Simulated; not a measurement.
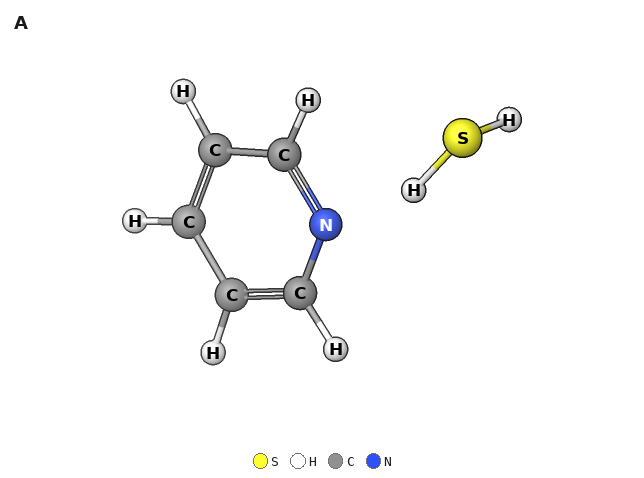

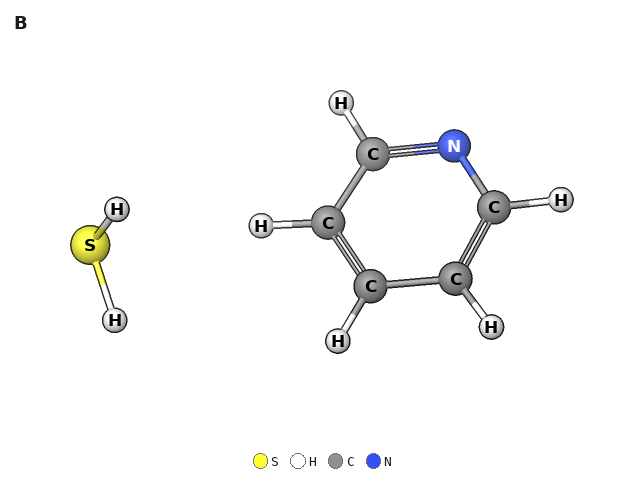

2 stationary structures of one formula. Geometries: PBE-D4/def2-SVP. Electronic energies: PBE-D4/def2-SVP, without zero-point energy. No frequency run is at hand to confirm each as a minimum.

**Rank them by energy, lowest first.**

A is lowest; B lies 0.235 eV above it.

Of two timed runs behind this (inputs of 14 atoms), the shorter needed 21 s of wall time and the longer 1.9 min, on one NVIDIA H100 GPU, with 2 threads (processor not recorded). Some GPUs were shared, and the program was a development build.
